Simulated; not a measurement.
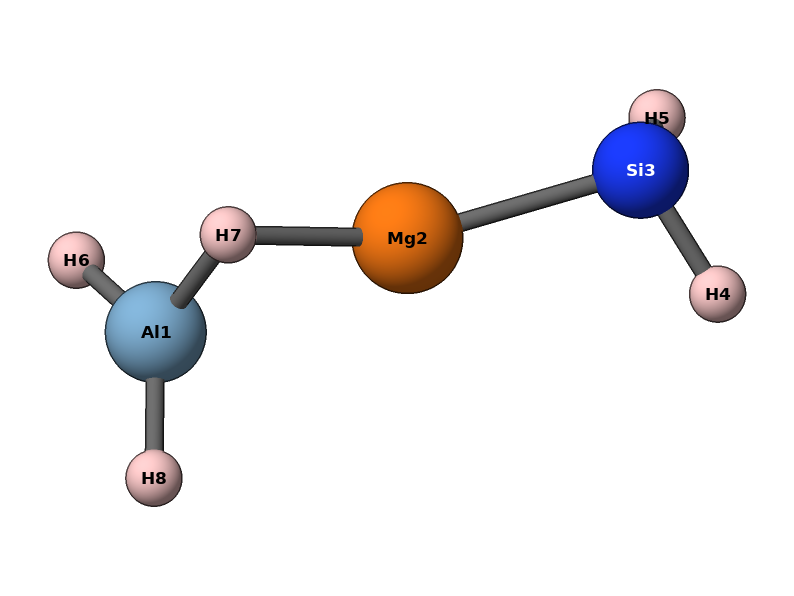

The questions are on Mulliken charges. Computed geometry: PBE-D4/def2-SVP optimisation. No frequency run is at hand to confirm it as a minimum. Properties computed with RKS PBE-D4/def2-SVP.

> Which atom carries the highest charge (most positive or least negative)?

Al1 (0.36 e).

> And the lowest?

H7 (−0.11 e).

Give the Mulliken charges atom by atom.

```json
{"atom": "Al1", "value (e)": "0.36"}
{"atom": "Mg2", "value (e)": "0.05"}
{"atom": "Si3", "value (e)": "0.01"}
{"atom": "H4", "value (e)": "−0.05"}
{"atom": "H5", "value (e)": "−0.05"}
{"atom": "H6", "value (e)": "−0.10"}
{"atom": "H7", "value (e)": "−0.11"}
{"atom": "H8", "value (e)": "−0.10"}
```

Mulliken values depend strongly on the basis set and can even reverse the polarity of a bond.

The run behind this (8 atoms in its input) took 31 s (wall time) on 2 threads of Arm Neoverse V1. The command was `dft run in.yaml --threads 2 --pin off --events-out ev --progress --plain --max-ram 4352MiB`. The host was shared, and the program was a development build.
